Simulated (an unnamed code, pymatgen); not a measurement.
# Indexing a powder pattern

The list is the powder pattern of one crystalline phase, taken with neutrons of λ = 1.594 Å. It contains Zr, P and N. Its calculated density is 6.26 g/cm³.

Calculated pattern (pymatgen): kinematic powder neutron diffraction, constant wavelength, bound coherent scattering lengths of natural elements, Lorentz factor 1/(sin² θ cos θ), nuclear scattering alone, no thermal factor. Listed are lines of intensity 2 or more between 5° and 95°, the first 20.

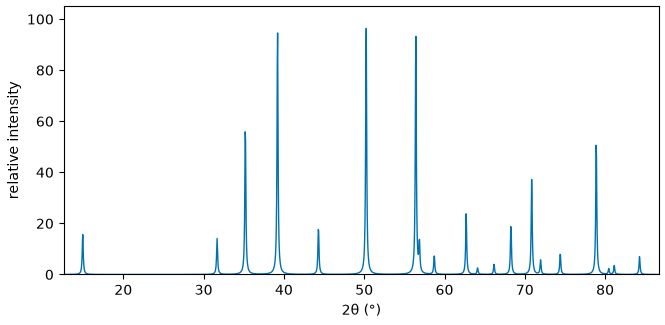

```tsv
2θ (°)	d (Å)	I
14.947	6.1276	15.8
31.679	2.9200	14.1
35.197	2.6360	58.5
39.206	2.3756	96.7
44.302	2.1138	18.6
50.242	1.8773	100.0
56.426	1.6859	94.3
56.873	1.6737	11.8
58.722	1.6255	7.6
62.700	1.5319	23.8
64.117	1.5015	2.6
66.170	1.4600	4.0
68.273	1.4203	19.6
70.859	1.3749	37.5
71.962	1.3566	5.5
74.414	1.3180	8.4
78.898	1.2543	52.3
80.453	1.2341	2.2
81.134	1.2255	3.6
84.289	1.1878	7.1
```

**Task.** Index the lines, give the cell and say what the absences tell of the space group.

A cell with hexagonal axes accounts for every line: 1/d² = 4(h² + hk + k²)/(3a²) + l²/c². Least squares over the listed lines gives 4/(3a²) = 0.117280 and 1/c² = 0.006658 Å⁻².

```
2θ (°)  1/d² obs     hkl  1/d² calc
14.947   0.02663     002    0.02663
31.679   0.11728     100    0.11728
35.197   0.14391     102    0.14391
39.206   0.17720     103    0.17720
44.302   0.22381     104    0.22381
50.242   0.28373     105    0.28373
56.426   0.35184     110    0.35184
56.873   0.35697     106    0.35697
58.722   0.37847     112    0.37847
62.700   0.42612     008    0.42612
64.117   0.44353     107    0.44353
66.170   0.46912     200    0.46912
68.273   0.49575     202    0.49575
70.859   0.52904     203    0.52904
71.962   0.54341     108    0.54340
74.414   0.57565     204    0.57565
78.898   0.63557     205    0.63557
80.453   0.65659     109    0.65659
81.134   0.66582  0 0 10    0.66582
84.289   0.70881     206    0.70881
```

Cell: a = 3.3718 Å, c = 12.2553 Å; volume 120.7 Å³.

In the true structure no condition holds for general hkl: the lattice is primitive. Further conditions: hhl: l=2n (conditions on zones mark glide planes, those on rows screw axes). Absences alone leave P31c, P-31c, P6_3mc, P-62c and P6_3/mmc; intensities must choose among them.

The cell's mass is ρV/1.6605 = 455 u, which 2 × Zr2PN (227.43 u each) matches.

The pattern was computed from this structure, Zr₂PN, P6_3/mmc (no. 194):

| site | atom | x | y | z |
| --- | --- | --- | --- | --- |
| 4f | Zr | 1/3 | 2/3 | 0.1347 |
| 2a | P | 0 | 0 | 0 |
| 2d | N | 1/3 | 2/3 | 3/4 |

The structure is made up (other elements in a known structure type) and was relaxed with DFT (PBEsol) in that symmetry; it need not be stable.

Run times and hardware (Zr2PN), all on 4 threads of Arm Neoverse V2, shared host:

| program | run | level | atoms | k-mesh | cutoff | wall time |
| --- | --- | --- | --- | --- | --- | --- |
| pymatgen | neutron powder pattern | – | – | – | – | 1.4 s |
| unnamed code | cell relaxation | PBEsol | 8 | 9×9×3 | 420 eV | 17 s |

[Logs are printed without paths, hosts, clocks, repeated set-up lines and the standing remarks that a program may print on its own settings, such as how far it seeks lower states.]

[A formula made up here can match a known compound.]
